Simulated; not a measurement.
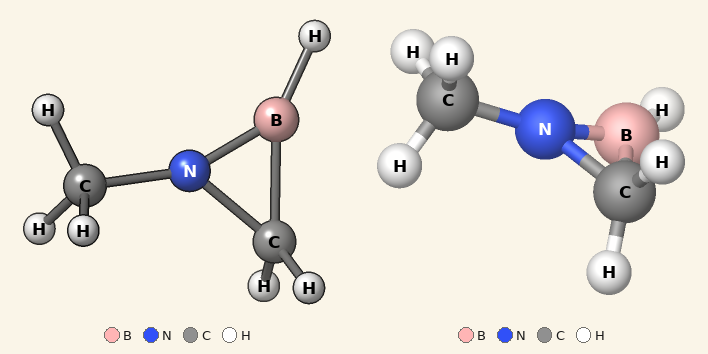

Both panels show the same species.

The geometry was computed by an optimisation with PBE0-D4/def2-TZVP.

Count the atoms of each element.

C2H6BN, 10 atoms: 2 carbon, 6 hydrogen, 1 boron and 1 nitrogen.

How many atoms are distinct by symmetry?

8: 1 B, 1 N, 1 C, 1 C, 1 H, 1 H, 2 H, 2 H.

The PBE0-D4/def2-TZVP relaxation behind this (10 atoms in its input) took 9 s of wall time on 8 threads of virtual AMD Turin. The host was shared, and the program was a development build.
